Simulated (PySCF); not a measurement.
# A workflow on C2H2O (SMILES C1=CO1)

Wanted: a structure relaxation (HF-D3(BJ)/6-31G), then the harmonic vibrations, then the energy (MP2/ANO-RCC-VDZ), then ionisation energies (EOM-CCSD/6-31G**) of C2H2O. The job is set up through a Python script.

The calculation is run with PySCF 2.14.0.

## 1. The molecule

C2H2O has 5 atoms, charge 0, and is taken as a singlet. As SMILES, `C1=CO1`. Geometry: a rough force-field guess. The run starts from this shape.

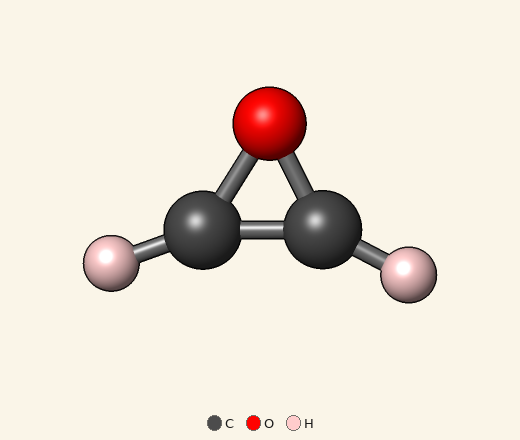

Viewed from a chosen angle; carbon dark grey, oxygen red, hydrogen pink.

## 2. A structure relaxation at HF-D3(BJ)/6-31G (density fitting, max memory mb 1860) (run 1)

start.xyz

```xyz
5

C     -0.507300    -0.288600    -0.251500
C      0.484000     0.361900     0.199300
O      0.335900    -0.955300     0.383500
H     -1.397700    -0.346300    -0.757900
H      1.135100     1.154600     0.385200
```

job.py

```python
from pyscf import gto
from pyscf import df
from pyscf.geomopt.geometric_solver import kernel as optimise

mol = gto.M(
    atom='start.xyz',
    charge=0,
    max_memory=1860,
    cart=True,
    verbose=3,
    spin=0,
    basis='6-31g',
)

mf = mol.RHF()
mf = mf.density_fit(auxbasis=df.aug_etb(mol, beta=2.0))
mf.disp = 'd3bj'
converged, mol_eq = optimise(mf, maxsteps=100, convergence_set='GAU_TIGHT')
print('converged:', converged)
print(mol_eq.tostring())

mf.reset(mol_eq)
mol = mol_eq
mf.kernel()
energy = mf.e_tot
print('E(%s) = %.9f' % ('HF', energy))
```

The run is started by

```
$ OMP_NUM_THREADS=1 python job.py
```

Log:

```text
convergence_set           GAU_TIGHT
[... 34 lines left out ...]
> Will converge when all 5 criteria are reached:
[... 39 lines left out ...]
converged SCF energy = -151.520957252734
[... 83 lines left out ...]
converged SCF energy = -151.531429822608
[... 83 lines left out ...]
converged SCF energy = -151.531590084753
[... 83 lines left out ...]
converged SCF energy = -151.531590424297
[... 74 lines left out ...]
Converged! =D
[... 1 line left out ...]
converged: True
C          -0.54258432       -0.17915970       -0.29439560
C           0.46225024        0.41000963        0.16290710
O           0.42871835       -1.10128747        0.47152107
H          -1.45635188       -0.36806780       -0.78560824
H           1.15796760        1.16480534        0.40417568
converged SCF energy = -151.531590444901
E(HF) = -151.531590445
```

It took 11 s on 1 thread of Intel Xeon at 2.50GHz (Skylake/Cascade Lake), shared host; peak memory 0.15 GiB.

Step by step:

```tsv
step	energy from the first frame kept (eV)	largest force (eV/Å)
0	0.0000	18.3410
1	-1.8305	4.8587
2	-2.0463	2.0460
3	-2.1066	0.6169
4	-2.1135	0.2443
5	-2.1155	0.2578
6	-2.1178	0.2245
7	-2.1194	0.1472
8	-2.1198	0.0535
9	-2.1198	0.0107
10	-2.1198	0.0080
11	-2.1198	0.0066
12	-2.1198	0.0041
13	-2.1198	0.0025
14	-2.1198	0.0013
15	-2.1198	0.0005
16	-2.1198	0.0002
```

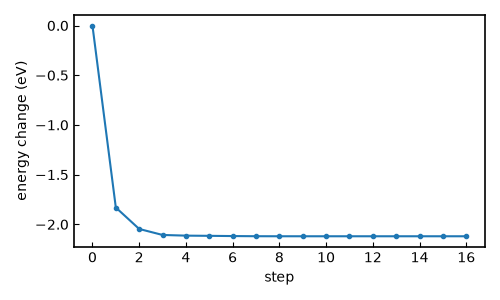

Energy along the run.

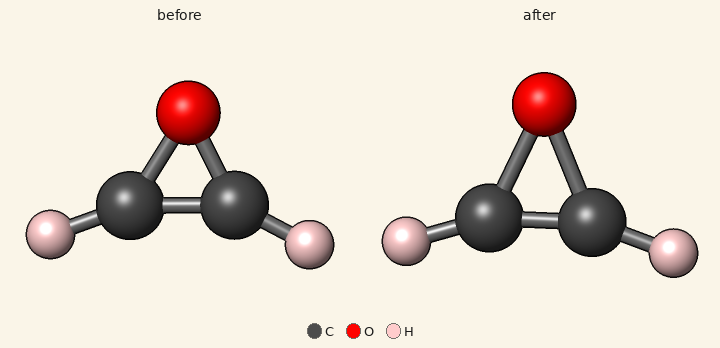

Before and after, at one scale.

After the run. Bond lengths: C1–C2 1.251 Å, C1–O3 1.543 Å, C1–H4 1.054 Å, C2–H5 1.054 Å. Angles: C2–C1–O3 66.1°, C1–C2–H5 161.9°, C2–C1–H4 161.9°, O3–C1–H4 132.0°. A long bond or contact: C2–O3 1.543 Å.

## 3. Vibrational wavenumbers at HF-D3(BJ)/6-31G (density fitting, max memory mb 1860) (run 2)

start.xyz

```xyz
5
C2H2O
C     -0.675135     0.152311    -0.426279
C      0.327810     0.746205     0.028898
O      0.296501    -0.766682     0.339155
H     -1.588561    -0.041068    -0.916282
H      1.020845     1.504091     0.267972
```

calc.py

```python
import numpy
from pyscf import gto, symm
from pyscf import df
from pyscf.hessian import thermo

mol = gto.Mole()
mol.atom = 'start.xyz'
mol.spin = 0
mol.basis = '6-31g'
mol.max_memory = 1860
mol.cart = True
mol.verbose = 3
mol.build()

mf = mol.RHF()
mf = mf.density_fit(auxbasis=df.aug_etb(mol, beta=2.0))
mf.disp = 'd3bj'
mf.kernel()

e_final = mf.e_tot
print(f'total energy: {e_final:.8f} hartree')
hess = mf.Hessian().kernel()
modes = thermo.harmonic_analysis(mol, hess)
print('frequencies (1/cm)', numpy.round(modes['freq_wavenumber'], 1))
symm.geom.TOLERANCE = 1e-3  # for the symmetry number
th = thermo.thermo(mf, modes['freq_au'], 1200, 101325)
thermo.dump_thermo(mol, th)
```

The run is started by

```
$ OMP_NUM_THREADS=1 python calc.py
```

Log:

```text
converged SCF energy = -151.531588538665
total energy: -151.53158854 hartree

WARN: DFTD3 does not support analytical Hessian, using finite difference

WARN: Mole.unit (angstrom) is changed to Bohr

frequencies (1/cm) [ 468.9  758.1  869.4  882.1 1054.  1086.3 1960.9 3588.3 3669.5]
temperature 1200.0000 [K]
pressure 101325.00 [Pa]
Rotational constants [GHz] 34.27520 24.50220 14.28811
Symmetry number 1
Zero-point energy (ZPE) 0.03266 [Eh]   85757.942 [J/mol]
                           tot       elec      trans        rot        vib
Entropy [J/mol/K]       345.592      0.000    184.316    104.482     56.795
Cv [J/mol/K]             80.028      0.000     12.472     12.472     55.085
Cp [J/mol/K]             88.343      0.000     20.786     12.472     55.085
Internal energy [J/mol]                     14966.028  14966.028 124014.898
Internal energy [Eh]   -151.47295  -151.53159
Enthalpy [J/mol]                            24943.380  14966.028 124014.898
Enthalpy [Eh]          -151.46915
Gibbs free energy [J/mol]                  -196236.013 -110411.784  55861.438
Gibbs free energy [Eh] -151.62711
```

Wall time 5.7 s (1 thread of Intel Xeon at 2.50GHz (Skylake/Cascade Lake), shared host); peak memory 0.17 GiB.

## 4. The energy at MP2/ANO-RCC-VDZ (sfX2C, max memory mb 1860) (run 3)

job.py

```python
from pyscf import gto, mp

molecule = gto.M(
    atom='''
C       -0.542584      -0.179160      -0.294396
C        0.462250       0.410010       0.162907
O        0.428718      -1.101287       0.471521
H       -1.456352      -0.368068      -0.785608
H        1.157968       1.164805       0.404176
''',
    basis='ano-rcc-vdz',
    max_memory=1860,
    verbose=4,
    spin=0,
)

myscf = molecule.RHF()
myscf = myscf.x2c()
myscf.kernel()

pt = mp.MP2(myscf, frozen=3).run()
e_final = pt.e_tot
print('E = %.10f Eh' % e_final)
```

The run is started by

```
$ OMP_NUM_THREADS=1 python job.py
```

Log:

```text
PySCF version 2.14.0

[... 63 lines left out ...]
converged SCF energy = -151.63476130055
[... 1 line left out ...]
******** <class 'pyscf.mp.mp2.RMP2'> ********
nocc = 8, nmo = 28
frozen orbitals 3
E(RMP2) = -151.944160459446  E_corr = -0.309399158895505
E(SCS-RMP2) = -151.939154856406  E_corr = -0.304393555855124
E_corr(same-spin) = -0.0771755017147868
E_corr(oppo-spin) = -0.232223657180718
E = -151.9441604594 Eh
```

Wall time 4.2 s (1 thread of Intel Xeon at 2.50GHz (Skylake/Cascade Lake), shared host); peak memory 0.13 GiB.

## 5. Ionisation energies at EOM-CCSD/6-31G(d,p) (spherical functions, max memory mb 1860, root kind ip) (run 4)

mol.xyz

```xyz
5
C2H2O
C     -0.542584    -0.179160    -0.294396
C      0.462250     0.410010     0.162907
O      0.428718    -1.101287     0.471521
H     -1.456352    -0.368068    -0.785608
H      1.157968     1.164805     0.404176
```

job.py

```python
# C1=CO1
import numpy
from pyscf import gto, scf, cc

mol = gto.Mole()
mol.atom = 'mol.xyz'
mol.spin = 0
mol.verbose = 3
mol.basis = '6-31g**'
mol.max_memory = 1860
mol.build()

mf = scf.RHF(mol)
mf.kernel()

mycc = cc.CCSD(mf, frozen=3)
mycc.kernel()
e_tot = mycc.e_tot
print('Final energy', e_tot)

e, vec = mycc.ipccsd(nroots=2)
roots = numpy.atleast_1d(e) * 27.211386
print('EOM-IP-CCSD roots (eV)')
for i, w in enumerate(roots, 1):
    print('%3d %10.4f' % (i, w))
```

The run is started by

```
$ OMP_NUM_THREADS=1 python job.py
```

Log:

```text
converged SCF energy = -151.582259007587
E(CCSD) = -152.0427836237284  E_corr = -0.4605246161417533
Final energy -152.04278362372844
EOM-IP-CCSD roots (eV)
  1     8.2957
  2    12.4267
```

Wall time 5.1 s (1 thread of Intel Xeon at 2.50GHz (Skylake/Cascade Lake), shared host); peak memory 0.15 GiB.

## 6. What came out

| quantity | value |
| --- | --- |
| run 1, HF-D3(BJ)/6-31G: total energy at the end | -151.53159 Eh |
| run 1, HF-D3(BJ)/6-31G: dipole moment | 3.40 D |
| run 1, HF-D3(BJ)/6-31G: HOMO energy | -9.80 eV |
| run 1, HF-D3(BJ)/6-31G: LUMO energy | 4.12 eV |
| run 1, HF-D3(BJ)/6-31G: HOMO–LUMO gap | 13.93 eV |
| run 1, HF-D3(BJ)/6-31G: dispersion energy | -55.98 kJ/mol |
| run 2, HF-D3(BJ)/6-31G: dispersion energy | -55.99 kJ/mol |
| run 2, HF-D3(BJ)/6-31G: lowest harmonic wavenumber | 469 cm⁻¹ |
| run 2, HF-D3(BJ)/6-31G: highest harmonic wavenumber | 3670 cm⁻¹ |
| run 2, HF-D3(BJ)/6-31G: zero-point energy | 85.8 kJ/mol |
| run 3, MP2/ANO-RCC-VDZ: total energy | -151.94416 Eh |
| run 3, MP2/ANO-RCC-VDZ: dipole moment (Hartree–Fock density) | 3.42 D |
| run 3, MP2/ANO-RCC-VDZ: HOMO energy (Hartree–Fock orbitals) | -10.18 eV |
| run 3, MP2/ANO-RCC-VDZ: LUMO energy (Hartree–Fock orbitals) | 2.70 eV |
| run 3, MP2/ANO-RCC-VDZ: HOMO–LUMO gap (Hartree–Fock orbitals) | 12.88 eV |
| run 3, MP2/ANO-RCC-VDZ: correlation energy (3 core orbitals frozen) | -309.4 mEh |
| run 4, EOM-CCSD/6-31G**: ground-state or mean-field energy | -152.04278 Eh |
| run 4, EOM-CCSD/6-31G**: dipole moment (Hartree–Fock density) | 3.12 D |
| run 4, EOM-CCSD/6-31G**: HOMO energy (Hartree–Fock orbitals) | -9.44 eV |
| run 4, EOM-CCSD/6-31G**: LUMO energy (Hartree–Fock orbitals) | 4.36 eV |
| run 4, EOM-CCSD/6-31G**: HOMO–LUMO gap (Hartree–Fock orbitals) | 13.79 eV |
| run 4, EOM-CCSD/6-31G**: correlation energy (3 core orbitals frozen) | -460.5 mEh |
| run 4, EOM-CCSD/6-31G**: T1 diagnostic | 0.014 |
| run 4, EOM-CCSD/6-31G**: first ionisation energy | 8.30 eV |

The program (run 2, HF-D3(BJ)/6-31G) took a symmetry number of 1 where this shape has 2, so the entropy in its output is too high by R ln(2/1) = 1.38 cal/(mol K). The optimisation (run 1, HF-D3(BJ)/6-31G) took 16 steps and changed the energy by -2.120 eV. Mulliken charges (run 1, HF-D3(BJ)/6-31G) run from -0.58 on O3 to +0.29 on H4; they depend strongly on the basis. All 9 modes are real, so the shape is a minimum at this level. Mulliken charges (run 2, HF-D3(BJ)/6-31G) run from -0.58 on O3 to +0.29 on H5; they depend strongly on the basis. Mulliken charges (run 3, MP2/ANO-RCC-VDZ) of the mean-field density run from -0.47 on O3 to +0.12 on H4; they depend strongly on the basis.
